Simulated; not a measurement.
# 1T-SiTe2 monolayer in a perpendicular field

Wanted: the out-of-plane response of the 1T-SiTe2 monolayer. A positive field points along +c.

Program: an electronic-structure code. Level of theory: plane-wave DFT, PBE-D3(BJ), built-in PAW (set soft_1); PAW set soft_1. Results are calculated unless marked as measured.

### 1. The structure

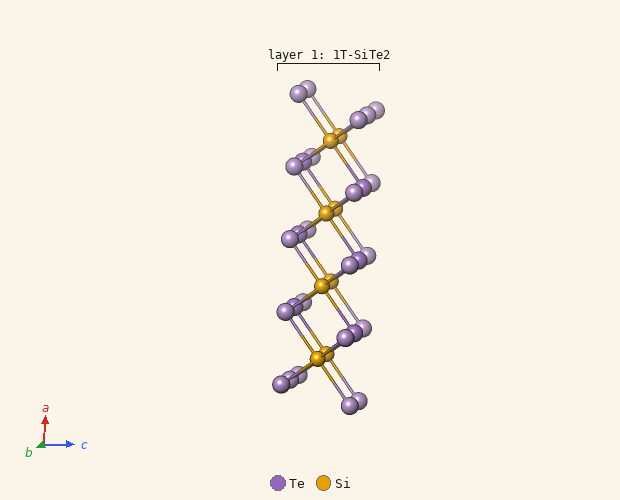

The cell as given, from the side, with the c axis across the page (tellurium purple, silicon orange). 3×1×1 cells are drawn. Some periodic images of atoms are drawn too.

The cell holds 3 atoms: 2 Te and 1 Si. Its edges and angles: a = 3.423 Å, b = 3.423 Å, c = 36.421 Å, α = 90.0°, β = 90.0°, γ = 120.0°. Vacuum lies along c.

### 2. Relaxation

The starting cell is a guess, so the in-plane lattice and the atoms are relaxed first, with the slab cut off from its images along the normal.

File input.yaml:

```yaml
crystal:
  lattice:
    - [3.422597, 0.0, 0.0]
    - [-1.7112985, 2.9640559489, 0.0]
    - [0.0, 0.0, 36.4206452122]
  atoms:
    - { symbol: Te, position: [0.6666666667, 0.3333333333, 0.462649684] }
    - { symbol: Si, position: [0.0, 0.0, 0.5] }
    - { symbol: Te, position: [0.3333333333, 0.6666666667, 0.537350316] }
  periodic: [true, true, false]
kpoints:
  mp_grid: { grid: [12, 12, 1] }
hamiltonian:
  xc: pbe
  dispersion: d3bj
  pseudopotentials: { kind: paw, paw: { folder: soft_1 } }
scf:
  occupations: { method: fermi_dirac, width: 0.05 }
  convergence: { dr2_threshold: 1.0e-09 }
relax:
  f_tol: 0.004
  max_steps: 90
  cell: {}
output:
  write_potential: true
  write_density: true
  volumetric_format: npy
```

On the command line:

```sh
$ dft run input.yaml --threads 2 --pin off --max-ram 3072MiB --backend cpu --events-out ev --progress --plain --runs-dir out
```

Numbers of over 12 decimals in the logs are rounded to 6 here.

Log:

```text
Warning: relax.cell: scf.convergence.dr2_threshold = 1e-9 eV is looser than the 1.85397116186e-10 eV advised for a relaxation that steers and ends on the stress (1e-10 eV for each atom of the cell: 3, times the square of relax.cell.stress_2d_tol = 0.05 N/m over 12.7 Å (the atoms' height at the walk's start and 5 Å past either face), 3.931e-2 GPa, over a crystal's default 0.05). What an SCF threshold leaves in a stress goes as its square root, and in the free energy as the threshold itself, and one threshold admits the most on a small cell: [figures from the program's tests cut] Set scf.convergence.dr2_threshold to 1.85397116186e-10 eV or tighter. [rest of the remark cut]
Engine: dft, x86_64-unknown-linux-gnu
Pseudopotentials: kind: paw
Pseudopotential: Te, paw, valence charge 16, recommended cutoff 420 eV (normal), soft_1/Te.paw
Pseudopotential: Si, paw, valence charge 4, recommended cutoff 420 eV (normal), soft_1/Si.paw
Functional definition: PBE
  parameter kappa = 0.804
  parameter beta = 0.066725
  exchange = pbe_x(kappa = kappa, mu = beta*pi^2/3)
  correlation = pbe_c(beta = beta)
Crystal: 3 atoms, lattice volume = 369.479 Å³
Basis set: ecut = 420 eV, 7201 PW (Γ), exchange–correlation on 48×48×500 points (8 copies of the dense FFT grid, shifted against one another)
Bands: 22, of which v1, the nominal top of the filled ones, is band 18 counted from 1 (17 counted from 0)
Symmetry: 12 space group operations
Space group: P-3m1 (ITA 164), of the structure as read, at distance tolerance 7.2e-5 Å
k-points: 19 of 144
Non-local potential: Te, projectors of the file, l = 0: 2, l = 1: 2, l = 2: 2, l = 3: 1
Non-local potential: Si, projectors of the file, l = 0: 2, l = 1: 2, l = 2: 1
PAW form: soft (Blöchl's): semilocal exchange-correlation on the pseudo side does not see the compensation charge
PAW one-centre angular grid: Te, 590 points (default); XC on 64 Gauss nodes
PAW one-centre angular grid: Si, 110 points (default); XC on 64 Gauss nodes
Initial density: superposition of atomic densities (neutral atoms: chi_scale 0, normalization atom)
Initial wavefunctions: pseudopotential atomic-orbital guess
Functional: x = pbe(κ = 0.804, μ = 0.219515), c = pbe(β = 0.066725)
SCF iter   1: F=—  HF=-14594.380049 eV  |F-HF|=—  |Δ(HF+E_count)|=         —  Δρ=1.47e-2  dr2=1.54e0  ethr=3.10e-3  ⟨swp⟩=21.8  Hψ=4445  notcnv=0
preconditioner: auto → LDOS  [metal: Δε(μ)=0.086 eV  Ē_g=10.198 eV  σ=0.050 eV  W_gap=0.40  n_scr=20 (ndim 8)  ℏωp=7.7 eV  f_vac=0.797  D(μ)=1.22/eV (n_scr^D=8)  β→1.0]
SCF iter   2: F=—  HF=-14594.220938 eV  |F-HF|=—  |Δ(HF+E_count)|=   1.59e-1  Δρ=7.50e-3  dr2=6.97e-1  ethr=3.10e-3  ⟨swp⟩=5.6  Hψ=1345  notcnv=0
SCF iter   3: F=—  HF=-14594.089493 eV  |F-HF|=—  |Δ(HF+E_count)|=   1.31e-1  Δρ=3.29e-3  dr2=8.23e-2  ethr=1.94e-3  ⟨swp⟩=5.7  Hψ=1479  notcnv=0
SCF iter   4: F=—  HF=-14594.073514 eV  |F-HF|=—  |Δ(HF+E_count)|=   1.60e-2  Δρ=7.29e-4  dr2=4.24e-3  ethr=2.29e-4  ⟨swp⟩=4.8  Hψ=1131  notcnv=0
SCF iter   5: F=—  HF=-14594.073268 eV  |F-HF|=—  |Δ(HF+E_count)|=   2.46e-4  Δρ=1.58e-4  dr2=1.08e-4  ethr=1.18e-5  ⟨swp⟩=4.1  Hψ=1011  notcnv=0
SCF iter   6: F=—  HF=-14594.073307 eV  |F-HF|=—  |Δ(HF+E_count)|=   3.94e-5  Δρ=2.65e-5  dr2=2.64e-6  ethr=2.99e-7  ⟨swp⟩=3.6  Hψ=1043  notcnv=0
SCF iter   7: F=—  HF=-14594.073233 eV  |F-HF|=—  |Δ(HF+E_count)|=   7.40e-5  Δρ=4.05e-6  dr2=5.56e-8  ethr=7.34e-9  ⟨swp⟩=4.2  Hψ=1177  notcnv=0
SCF iter   8: F=—  HF=-14594.073233 eV  |F-HF|=—  |Δ(HF+E_count)|=   9.93e-8  Δρ=1.32e-6  dr2=5.47e-9  ethr=1.54e-10  ⟨swp⟩=3.5  Hψ=1028  notcnv=0
SCF iter   9: F=-14594.073233 eV  HF=-14594.073233 eV  |F-HF|=4.07e-9  |Δ(HF+E_count)|=   1.20e-8  Δρ=2.62e-7  dr2=1.73e-10  ethr=2.78e-12  ⟨swp⟩=15.6  Hψ=3979  notcnv=0
SCF 1 converged in 9 iterations: F = -14594.073233 eV  dr2 = 1.73e-10
  greatest PAW one-centre occupation: 0.998 electrons in one spin orbital (limit 2), on the Te atom at site 2 (counted from 0), in its partial waves of l = 2
relax step   1: F+E_penalty+E_count = -14594.07323334 eV  Δ(F+E_penalty+E_count) = +0.000e0 eV  max|allowed force component| = 6.165e0 eV/Å  Δτ_max = 0.0000 Å  P = +25.430 N/m  Ω = 369.479 Å³  fix = [c, alpha, beta]  reactions: c +0.000 N/m  (9 SCF iters, accepted)
Crystal: 3 atoms, lattice volume = 377.052 Å³
Basis set: ecut = 420 eV, 7315 PW (Γ), exchange–correlation on 48×48×500 points (8 copies of the dense FFT grid, shifted against one another)
Initial density: handed on by an earlier stage of this run
Initial wavefunctions: those handed on with the density
iter 1 solved again at ethr=2.78e-4 eV; its pass at ethr=3.10e-3 eV (dr2=1.00e-1 eV) is discarded
SCF iter   1: F=—  HF=-14595.885812 eV  |F-HF|=—  |Δ(HF+E_count)|=         —  Δρ=5.23e-3  dr2=1.01e-1  ethr=2.78e-4  ⟨swp⟩=2.9  Hψ=4175  notcnv=0
preconditioner: auto → LDOS  [metal: Δε(μ)=0.079 eV  Ē_g=9.364 eV  σ=0.050 eV  W_gap=0.37  n_scr=20 (ndim 8)  ℏωp=7.6 eV  f_vac=0.789  D(μ)=1.55/eV (n_scr^D=8)  β→1.0]
SCF iter   2: F=—  HF=-14595.865393 eV  |F-HF|=—  |Δ(HF+E_count)|=   2.04e-2  Δρ=1.18e-3  dr2=5.60e-3  ethr=2.78e-4  ⟨swp⟩=3.8  Hψ=804  notcnv=0
SCF iter   3: F=—  HF=-14595.864984 eV  |F-HF|=—  |Δ(HF+E_count)|=   4.09e-4  Δρ=3.91e-4  dr2=1.04e-3  ethr=1.56e-5  ⟨swp⟩=3.9  Hψ=988  notcnv=0
SCF iter   4: F=—  HF=-14595.864831 eV  |F-HF|=—  |Δ(HF+E_count)|=   1.53e-4  Δρ=8.54e-5  dr2=3.98e-5  ethr=2.88e-6  ⟨swp⟩=3.4  Hψ=878  notcnv=0
SCF iter   5: F=—  HF=-14595.864823 eV  |F-HF|=—  |Δ(HF+E_count)|=   8.04e-6  Δρ=4.03e-5  dr2=1.07e-5  ethr=1.11e-7  ⟨swp⟩=3.3  Hψ=969  notcnv=0
SCF iter   6: F=—  HF=-14595.864825 eV  |F-HF|=—  |Δ(HF+E_count)|=   1.70e-6  Δρ=8.40e-6  dr2=2.31e-7  ethr=2.98e-8  ⟨swp⟩=3.8  Hψ=1071  notcnv=0
SCF iter   7: F=—  HF=-14595.864771 eV  |F-HF|=—  |Δ(HF+E_count)|=   5.36e-5  Δρ=2.25e-6  dr2=1.48e-8  ethr=6.42e-10  ⟨swp⟩=3.8  Hψ=988  notcnv=0
SCF iter   8: F=—  HF=-14595.864771 eV  |F-HF|=—  |Δ(HF+E_count)|=   4.57e-8  Δρ=5.39e-7  dr2=1.18e-9  ethr=4.11e-11  ⟨swp⟩=3.2  Hψ=906  notcnv=0
SCF iter   9: F=-14595.864771 eV  HF=-14595.864771 eV  |F-HF|=1.20e-9  |Δ(HF+E_count)|=   2.27e-9  Δρ=1.05e-7  dr2=5.34e-11  ethr=2.78e-12  ⟨swp⟩=13.6  Hψ=3512  notcnv=0
SCF 2 converged in 9 iterations: F = -14595.864771 eV  dr2 = 5.34e-11
relax step   2: F+E_penalty+E_count = -14595.86477131 eV  Δ(F+E_penalty+E_count) = -1.792e0 eV  max|allowed force component| = 1.978e0 eV/Å  Δτ_max = 0.1950 Å  P = +14.624 N/m  Ω = 377.052 Å³  energy of the carried Pulay correction = -2.827e-4 eV  fix = [c, alpha, beta]  reactions: c +0.000 N/m  (9 SCF iters, accepted)
Crystal: 3 atoms, lattice volume = 414.397 Å³
[...]
SCF iter   2: F=—  HF=-14596.550095 eV  |F-HF|=—  |Δ(HF+E_count)|=   1.95e-2  Δρ=1.31e-3  dr2=1.67e-2  ethr=3.13e-4  ⟨swp⟩=5.1  Hψ=1025  notcnv=0
SCF iter   3: F=—  HF=-14596.547978 eV  |F-HF|=—  |Δ(HF+E_count)|=   2.12e-3  Δρ=5.97e-4  dr2=2.94e-3  ethr=4.64e-5  ⟨swp⟩=3.3  Hψ=1028  notcnv=0
SCF iter   4: F=—  HF=-14596.547383 eV  |F-HF|=—  |Δ(HF+E_count)|=   5.95e-4  Δρ=1.22e-4  dr2=1.25e-4  ethr=8.18e-6  ⟨swp⟩=3.7  Hψ=910  notcnv=0
SCF iter   5: F=—  HF=-14596.547389 eV  |F-HF|=—  |Δ(HF+E_count)|=   5.98e-6  Δρ=2.43e-5  dr2=4.95e-6  ethr=3.46e-7  ⟨swp⟩=3.4  Hψ=875  notcnv=0
SCF iter   6: F=—  HF=-14596.547394 eV  |F-HF|=—  |Δ(HF+E_count)|=   5.02e-6  Δρ=6.53e-6  dr2=2.48e-7  ethr=1.37e-8  ⟨swp⟩=3.6  Hψ=937  notcnv=0
SCF iter   7: F=—  HF=-14596.547339 eV  |F-HF|=—  |Δ(HF+E_count)|=   5.49e-5  Δρ=1.29e-6  dr2=3.62e-9  ethr=6.89e-10  ⟨swp⟩=3.1  Hψ=951  notcnv=0
SCF iter   8: F=-14596.547339 eV  HF=-14596.547339 eV  |F-HF|=4.85e-9  |Δ(HF+E_count)|=   8.95e-8  Δρ=2.97e-7  dr2=5.98e-10  ethr=2.78e-12  ⟨swp⟩=14.0  Hψ=3591  notcnv=0
SCF 3 converged in 8 iterations: F = -14596.547339 eV  dr2 = 5.98e-10
relax step   3: F+E_penalty+E_count = -14596.54733877 eV  Δ(F+E_penalty+E_count) = -6.826e-1 eV  max|allowed force component| = 8.142e-1 eV/Å  Δτ_max = 0.0298 Å  P = +5.023 N/m  Ω = 414.397 Å³  energy of the carried Pulay correction = -1.597e-3 eV  fix = [c, alpha, beta]  reactions: c +0.000 N/m  (8 SCF iters, accepted)
[...]
relax step   4: F+E_penalty+E_count = -14596.68350016 eV  Δ(F+E_penalty+E_count) = -1.362e-1 eV  max|allowed force component| = 1.939e-1 eV/Å  Δτ_max = 0.0298 Å  P = +1.309 N/m  Ω = 434.790 Å³  energy of the carried Pulay correction = -2.263e-3 eV  fix = [c, alpha, beta]  reactions: c +0.000 N/m  (8 SCF iters, accepted)
[...]
relax step   5: F+E_penalty+E_count = -14596.69487968 eV  Δ(F+E_penalty+E_count) = -1.138e-2 eV  max|allowed force component| = 2.662e-2 eV/Å  Δτ_max = 0.0080 Å  P = +0.186 N/m  Ω = 442.603 Å³  energy of the carried Pulay correction = -2.510e-3 eV  fix = [c, alpha, beta]  reactions: c +0.000 N/m  (7 SCF iters, accepted)
[...]
relax step   6: F+E_penalty+E_count = -14596.69509203 eV  Δ(F+E_penalty+E_count) = -2.123e-4 eV  max|allowed force component| = 2.330e-3 eV/Å  Δτ_max = 0.0016 Å  P = +0.011 N/m  Ω = 443.866 Å³  energy of the carried Pulay correction = -2.549e-3 eV  fix = [c, alpha, beta]  reactions: c +0.000 N/m  (6 SCF iters, accepted)
Basis set: ecut = 420 eV, 8713 PW (Γ), exchange–correlation on 54×54×500 points (8 copies of the dense FFT grid, shifted against one another)
Initial wavefunctions: pseudopotential atomic-orbital guess (no wavefunctions were taken with the density)
iter 1 solved again at ethr=1.08e-6 eV; its pass at ethr=3.10e-3 eV (dr2=3.88e-4 eV) is discarded
SCF iter   1: F=—  HF=-14596.695912 eV  |F-HF|=—  |Δ(HF+E_count)|=         —  Δρ=1.21e-4  dr2=7.05e-6  ethr=1.08e-6  ⟨swp⟩=5.5  Hψ=5372  notcnv=0
preconditioner: auto → LDOS  [metal: Δε(μ)=0.043 eV  Ē_g=8.465 eV  σ=0.050 eV  W_gap=0.21  n_scr=20 (ndim 8)  ℏωp=7.1 eV  f_vac=0.787  D(μ)=1.67/eV (n_scr^D=8)  β→1.0]
SCF iter   2: F=—  HF=-14596.697080 eV  |F-HF|=—  |Δ(HF+E_count)|=   1.17e-3  Δρ=2.57e-5  dr2=4.04e-6  ethr=1.96e-8  ⟨swp⟩=3.2  Hψ=943  notcnv=0
SCF iter   3: F=—  HF=-14596.697070 eV  |F-HF|=—  |Δ(HF+E_count)|=   9.92e-6  Δρ=8.90e-6  dr2=3.46e-7  ethr=1.12e-8  ⟨swp⟩=3.0  Hψ=850  notcnv=0
SCF iter   4: F=—  HF=-14596.697066 eV  |F-HF|=—  |Δ(HF+E_count)|=   4.46e-6  Δρ=1.59e-6  dr2=3.22e-9  ethr=9.61e-10  ⟨swp⟩=3.9  Hψ=1070  notcnv=0
SCF iter   5: F=-14596.697067 eV  HF=-14596.697066 eV  |F-HF|=5.13e-8  |Δ(HF+E_count)|=   9.15e-7  Δρ=2.52e-7  dr2=7.16e-11  ethr=2.78e-12  ⟨swp⟩=18.9  Hψ=4136  notcnv=0
SCF 7 converged in 5 iterations: F = -14596.697067 eV  dr2 = 7.16e-11
relax step   7: F+E_penalty+E_count = -14596.69706653 eV  Δ(F+E_penalty+E_count) = -1.974e-3 eV  max|allowed force component| = 2.907e-3 eV/Å  Δτ_max = 0.0000 Å  P = +0.031 N/m  Ω = 443.866 Å³  fix = [c, alpha, beta]  reactions: c +0.000 N/m  stress off target by 3.08e-2 N/m on what of the cell is left free  SCF on the basis re-selected at this cell (its energy is not comparable with the rows above)  (5 SCF iters)
basis re-selected at this cell: Δ(F+E_penalty+E_count) = -1.974e-3 eV, ΔP = +0.020 N/m vs the last step (what re-selecting the basis moved, of the pressure what is left beyond the Pulay correction that the steps carried, after the strain that the cell walked since its last selection, with what the two solves' SCF thresholds leave and, on support functions, any second-order correction that the steps lacked; it is no measure of the basis error at this ecutwfc). The dense FFT grid was sized anew with the basis: this SCF ran on 27×27×250 points, the steps before it on 24×24×250, so part of this shift can come from that change (see relax.cell in the input reference). [rest of the remark cut]
WARN: The input density's exchange-correlation potential varies sharply where the density is thin. Do not read a vacuum level from v_tot or v_xc, or from such a field of the output density. On a cell that repeats whose density bears no net charge and no dipole along the vacuum's axis use v_es (v_loc + v_h of the components); under efield.dipole_correction with no amplitude use v_es + v_field, which holds any external [...]
SCF converged after 5 iterations
Free energy (F): -14596.697067 eV
Harris-Foulkes:  -14596.697066 eV  (|F-HF|=5.13e-8)
Internal energy: -14596.684386 eV  (E = F + TS)
E sigma→0 (E₀):  -14596.690726 eV
Entropy (-TS):   -0.012680 eV (-4.227 meV/atom)
Fermi energy:    -4.732455 eV
--- Per-component energies (eV) ---
  E_band       = -989.315855
  E_kinetic    = 386.036646
  E_local      = -72976.117604  (includes V_loc(G=0)·N_el)
  E_nonlocal   = 153.156554
  E_hartree    = 36246.220621
  E_xc         = -301.327493
  E_vxc        = -251.550423  (∫ρ·V_xc dr)
  E_paw        = -9853.625134  (= ΣΔE_a)
  E_vpaw       = -793.282235  (= ΣTr[D̂ρ^β])
  E_aug_tail   = 0.000222  (compensation charges beyond the density's cutoff)
  E_ewald      = 31749.915749
  E_disp       = -0.943947  (pairwise vdW)
  E_smearing   = -0.012680  (= −TS)
  E_closure    = 0.000000  (closes the sum)
  Σ components = -14596.697067   (vs F -14596.697067, Δ=0.00e0)
--- Forces (eV/Å), atoms counted from 1 ---
  atom   1  Te     0.00000000    -0.00000000     0.00290660
  atom   2  Si     0.00000000     0.00000000     0.00000000
  atom   3  Te    -0.00000000     0.00000000    -0.00290660
  max |Σ_I F_I| component: 4.63e-18 eV/Å
--- 2D stress c σ (N/m, compression-positive) ---
        0.030794       0.000000      -0.000000
        0.000000       0.030794       0.000000
       -0.000000       0.000000       0.000000
  P = ½ c Tr σ = 0.0308 N/m
--- Band table (eV; the first three rows and the last of 19) ---
  k-point 0: bands = [... 14 lower, -5.2934, -5.2934, -4.6951, -4.6951, -3.3083, -1.5753, -1.4478, -1.4478]
  k-point 1: bands = [... 14 lower, -6.2453, -5.6721, -5.1799, -4.5292, -2.7742, -1.7469, -1.3346, -0.9938]
  k-point 2: bands = [... 14 lower, -6.6724, -6.2584, -6.1685, -4.5361, -3.0405, -1.5371, -0.9825, -0.4473]
  k-point 18: bands = [... 14 lower, -9.3317, -9.1838, -6.2603, -6.2603, -4.1827, -0.7509, -0.7509, -0.1992]
  the weakly bound empty levels are not read free of the cell's end (no_gap_told)
--- Relaxed structure (6 steps of the walk, 6 accepted, 1 SCFs on fresh bases) ---
  F+E_penalty+E_count = -14596.69706653 eV   max|allowed force component| = 2.907e-3 eV/Å   (the final SCF, on the basis selected at the relaxed cell)
  cell:  # Å, volume = 443.8663 Å³
    - [3.751344, 0.0, 0]
    - [-1.875672, 3.248760, 0]
    - [0, 0, 36.4206452122]
  atoms:
    - { symbol: Te, position: [0.666667, 0.333333, 0.455395] }
    - { symbol: Si, position: [0, 0, 0.500000] }
    - { symbol: Te, position: [0.333333, 0.666667, 0.544605] }
```

Run time: 40 s. Hardware: 2 threads of Intel Xeon Platinum 8259CL at 2.50GHz (Skylake/Cascade Lake), shared host; peak memory 0.74 GiB; 78 s of CPU time.

Relaxation path:

```
step  energy less that of the first step (eV)  largest force component (eV/Å)  volume (Å³)
   1                                   0.0000                          6.1647       369.48
   2                                  -1.7915                          1.9777       377.05
   3                                  -2.4741                          0.8142       414.40
   4                                  -2.6103                          0.1939       434.79
   5                                  -2.6216                          0.0266       442.60
   6                                  -2.6219                          0.0023       443.87
  7*                                  -2.6238                          0.0029       443.87
```

Relaxation steps marked * repeat the geometry before them on a plane-wave basis chosen anew for their cell, so energy and pressure can jump there.

Forces are held to the 12 operations that the run works with; a distortion that breaks them can't arise in this run.

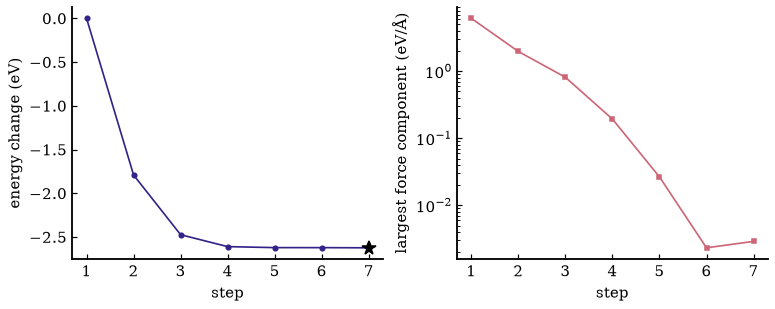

Energy and largest force along the relaxation. Stars mark steps on a basis chosen anew.

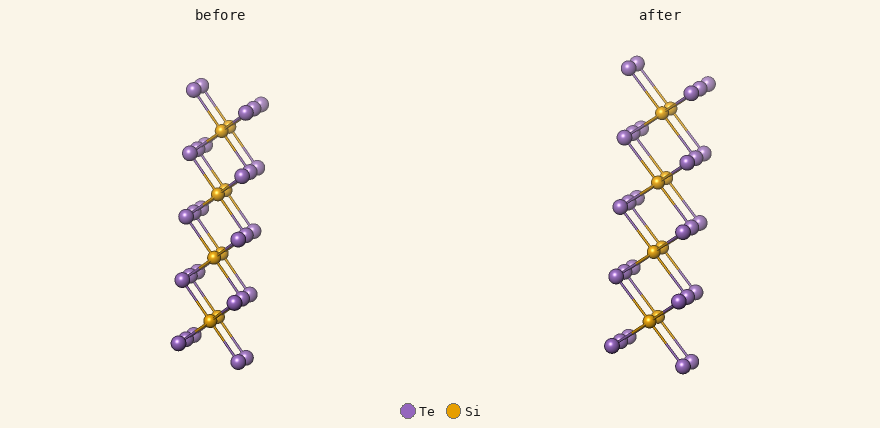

The structure before and after the relaxation, drawn at the same scale.

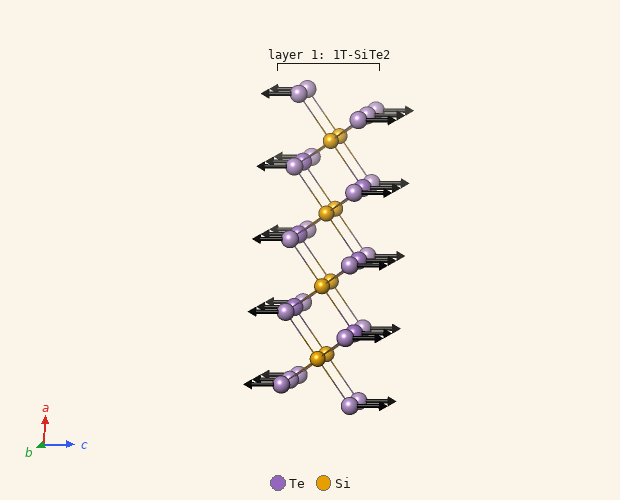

Displacements in the relaxation, exaggerated, measured against the changing cell; the longest in the cell stands for 0.26 Å. 3×1×1 cells are drawn. Some periodic images of atoms are drawn too.

```
cell as run  before  after  change
      a (Å)   3.423  3.751  +9.6 %
      b (Å)   3.423  3.751  +9.6 %
```

The atoms that moved most (Å, along periodic axes as changes of fractional coordinates times the final cell, across vacuum about the mean position):

```
atom     dx     dy      dz  length
 Te3  0.000  0.000   0.264   0.264
 Te1  0.000  0.000  -0.264   0.264
```

The relaxed structure:

```cif
data_structure
_symmetry_space_group_name_H-M 'P 1'
_symmetry_Int_Tables_number 1
_cell_length_a 3.7513
_cell_length_b 3.7513
_cell_length_c 36.4206
_cell_angle_alpha 90.000
_cell_angle_beta 90.000
_cell_angle_gamma 120.000
_cell_volume 443.87
loop_
_atom_site_label
_atom_site_type_symbol
_atom_site_fract_x
_atom_site_fract_y
_atom_site_fract_z
_atom_site_occupancy
Te1 Te 0.66667 0.33333 0.45540 1
Si2 Si 0.00000 0.00000 0.50000 1
Te3 Te 0.33333 0.66667 0.54460 1
```

This step gave:

```yaml
energy_at_zero_smearing: -14596.6907 eV
```

The lattice constant a goes from 3.423 to 3.751 Å.

(Part 1 of 2 ends here.)

[Logs are printed without paths, hosts, clocks, repeated set-up lines and the standing remarks that a program may print on its own settings, such as how far it seeks lower states.]

[Hosts, paths, dates, database ids (printed as entryN), source tags and the programs' standing remarks are cut or masked in the printed files.]

[Maps of the electrostatic potential energy from the program leave out the sawtooth potential of an applied field or a dipole correction, so their vacuum need not be flat; planar profiles and work functions include it.]
